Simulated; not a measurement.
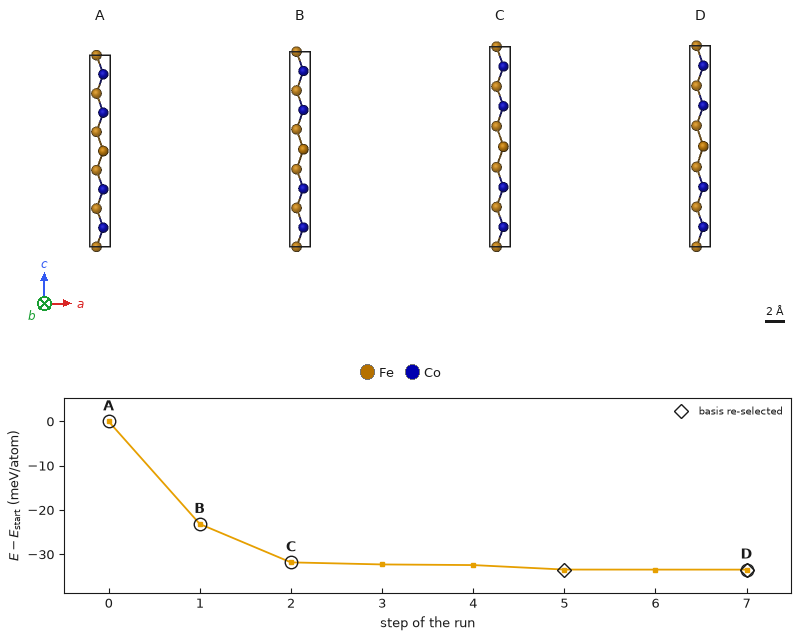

Frames of a relaxation of solid Fe$_{3}$Co$_{2}$ (a generated structure, set up in P-6m2) (coarse preliminary run), marked on the history of the run. The picture is a ball-and-stick view of the cell of the calculation, seen along the b axis.

All numbers below come from DFT PBE, scalar-relativistic, plane waves, PAW.

Input file:
```yaml
crystal:
  lattice:
    - [2.50145782, 0.0, 0.0]
    - [-1.25072891, 2.16632602, 0.0]
    - [0.0, 0.0, 20.26793682]
  atoms:
    - { symbol: Fe, position: [0.33333333, 0.66666667, 0.0], spin: 4.0 }
    - { symbol: Fe, position: [0.33333333, 0.66666667, 0.2], spin: 4.0 }
    - { symbol: Fe, position: [0.33333333, 0.66666667, 0.4], spin: 4.0 }
    - { symbol: Fe, position: [0.33333333, 0.66666667, 0.6], spin: 4.0 }
    - { symbol: Fe, position: [0.33333333, 0.66666667, 0.8], spin: 4.0 }
    - { symbol: Fe, position: [0.66666667, 0.33333333, 0.5], spin: 4.0 }
    - { symbol: Co, position: [0.66666667, 0.33333333, 0.1], spin: 3.0 }
    - { symbol: Co, position: [0.66666667, 0.33333333, 0.3], spin: 3.0 }
    - { symbol: Co, position: [0.66666667, 0.33333333, 0.7], spin: 3.0 }
    - { symbol: Co, position: [0.66666667, 0.33333333, 0.9], spin: 3.0 }
basis:
  ecutwfc: 420
kpoints:
  mp_grid: { grid: [6, 6, 1] }
hamiltonian:
  xc: pbe
scf:
  occupations: { method: gaussian, width: 0.1 }
  lower_state_search: "off"
output:
  forces: true
  stress: true
  eigenvalues: true
  populations: true
magnetization:
  spin_polarized: true
relax:
  adjacent_minimum: "off"
  f_tol: 0.04
  max_steps: 70
  cell: { stress_tol: 0.4 }
```

Launched with:
```bash
dft run input.yaml --threads 4 --pin off --max-ram 8192MiB --backend cpu --events-out ev --progress --plain --runs-dir out
```

What happens along the run?

After 5 accepted moves (7 points after the start) the energy has fallen by 33.4 meV per atom. The largest force component goes from 0.59 to 0.0019 eV/Å. The pressure goes from 11.12 to 0.03 GPa. At 2 points the geometry stayed and the basis and grid were re-selected for the new cell (energy shift of 1.0 meV per atom at most each time). The largest moves relative to the cell, 0.056 Å, are those of Fe3 and Fe4. Fe3 goes along −c. By element the largest moves are Fe 0.056 Å, Co 0.047 Å. The drawn cell changes as follows: a = b 2.501 → 2.507 Å (+0.2 %), c 20.268 → 21.265 Å (+4.9 %); the volume changes by +5.4 %. Near-neighbour distances that change, for instance: Fe3–Fe6 2.489 → 2.619 Å, Fe3–Co8 2.489 → 2.565 Å, Fe1–Co10 2.489 → 2.561 Å, Co10–Co10 2.501 → 2.507 Å. The space group stays P-6m2 (No. 187). Energy changes below include the shifts from bases selected anew. From step 0 to 1: Fe atoms move most (0.03 Å), volume +3.0 %, energy −23.1 meV per atom. From step 1 to 2: Fe and Co atoms move most (0.02 Å), volume +2.8 %, energy −8.7 meV per atom. From step 2 to 7: volume −0.4 %, energy −1.6 meV per atom.

```json
{"step": "0", "E − E(0), meV/atom": "0.00", "largest force component, eV/Å": "0.5858", "pressure, GPa": "11.12", "volume, Å³/atom": "10.983", "note": ""}
{"step": "1", "E − E(0), meV/atom": "-23.15", "largest force component, eV/Å": "0.1916", "pressure, GPa": "4.92", "volume, Å³/atom": "11.308", "note": ""}
{"step": "2", "E − E(0), meV/atom": "-31.80", "largest force component, eV/Å": "0.0347", "pressure, GPa": "-1.07", "volume, Å³/atom": "11.626", "note": ""}
{"step": "3", "E − E(0), meV/atom": "-32.27", "largest force component, eV/Å": "0.0115", "pressure, GPa": "-0.52", "volume, Å³/atom": "11.596", "note": ""}
{"step": "4", "E − E(0), meV/atom": "-32.41", "largest force component, eV/Å": "0.0035", "pressure, GPa": "0.05", "volume, Å³/atom": "11.564", "note": ""}
{"step": "5", "E − E(0), meV/atom": "-33.43", "largest force component, eV/Å": "0.0035", "pressure, GPa": "0.25", "volume, Å³/atom": "11.564", "note": "same geometry, new basis"}
{"step": "6", "E − E(0), meV/atom": "-33.43", "largest force component, eV/Å": "0.0018", "pressure, GPa": "0.03", "volume, Å³/atom": "11.577", "note": ""}
{"step": "7", "E − E(0), meV/atom": "-33.44", "largest force component, eV/Å": "0.0019", "pressure, GPa": "0.03", "volume, Å³/atom": "11.577", "note": "same geometry, new basis"}
```

Limits of the set-up: the k-point mesh may be coarse for a cell with partly filled bands.

Cost: the PBE cell relaxation behind this (10 atoms in its input) needed 79 s of wall time on 4 threads of Intel Xeon at 2.7 GHz, with a peak memory of 0.73 GiB. The host was shared, so the time is rough. The program was a development build.
